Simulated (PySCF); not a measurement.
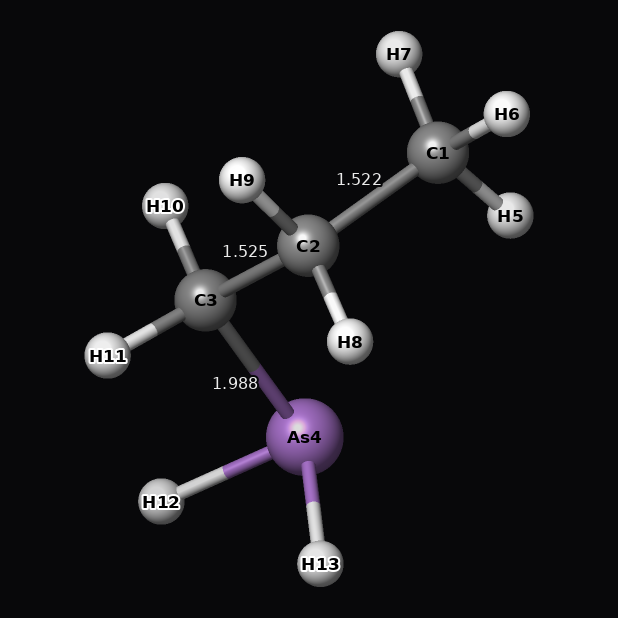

Bond lengths are marked in Å; every bond is drawn as one stick. The computed structure is the end point of a PBE0-D3(BJ)/def2-SVP optimisation. No frequency run is at hand to confirm it as a minimum.

Q: Which of the marked bonds are single, double, triple or aromatic?

A: C1–C2 single; C2–C3 single; C3–As4 single.

Q: Write the SMILES.

A: CCC[AsH2]

Time and hardware: the PBE0-D3(BJ)/def2-SVP geometry optimisation behind this (13 atoms in its input) needed 20 s on one thread of Arm Neoverse V2, with a peak memory of 0.51 GiB. The host was shared with other jobs.
